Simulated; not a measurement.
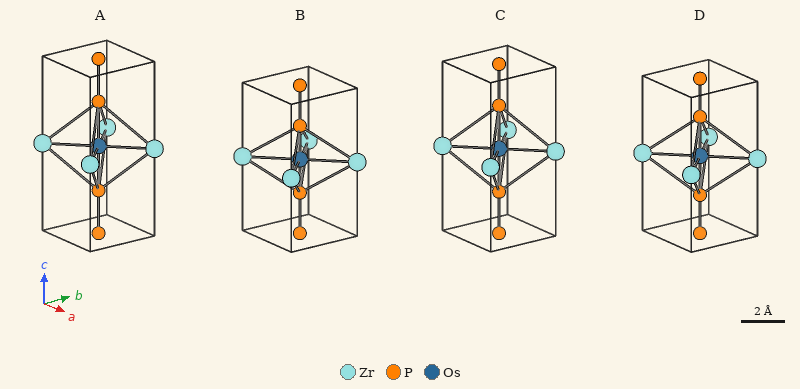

4 geometries from one relaxation of solid ZrP3Os (a generated structure, set up in P4/mmm) (coarse preliminary run), in shuffled order. A ball-and-stick model of the cell of the calculation, seen from a free direction.

Method: DFT PBE, scalar-relativistic, plane waves, PAW. (plane-wave cutoff 420 eV; k-point mesh 4 × 4 × 4; occupations gaussian; smearing width 0.1 eV; no spin polarisation; cell and atoms relaxed; force threshold 0.04 eV/Å; at most 70 steps)

Put them in the order of the run, from the start to the converged end.

B, D, C, A. They are steps 0, 1, 3, 9, at +11.509 eV per cell of the calculation, +2.242 eV per cell of the calculation, +0.149 eV per cell of the calculation relative to the last. The energy falls by 11.509 eV per cell of the calculation in 7 accepted moves (9 points after the start). The largest force component goes from 29 to 0.0037 eV/Å. The pressure goes from 51.98 to −0.06 GPa. The SCF was repeated twice at an unchanged geometry on a basis and grid sized afresh for the cell, which shifted the energy by 27.7 meV per cell of the calculation at most. The largest moves relative to the cell, 0.25 Å, are those of P atoms. Zr and Os stay in place. The drawn cell changes as follows: a = b 3.898 → 3.805 Å (−2.4 %), c 7.446 → 8.780 Å (+17.9 %); the volume changes by +12.4 %. Near-neighbour distances that change, for instance: Os–P 1.686 → 2.239 Å, P–Zr 3.231 → 3.500 Å, P–P 2.037 → 2.151 Å, Os–Zr 2.756 → 2.691 Å. Bond angles that change, for instance: Zr–P–Zr 117.1° → 100.5°, Zr–P–Zr 74.2° → 65.9°, Zr–P–P 121.5° → 129.8°. The space group stays P4/mmm (No. 123).

Limits of the set-up: the k-point mesh may be coarse for a cell with partly filled bands.

The PBE cell relaxation behind this (5 atoms in its input) took 51 s (wall time) on one thread of Intel Xeon Platinum 8259CL (Skylake/Cascade Lake), with a peak memory of 0.47 GiB. The command was `dft run input.yaml --threads 1 --pin off --max-ram 2560MiB --backend cpu --events-out ev --progress --plain --runs-dir out`. The host was shared with other jobs. The program was a development build.
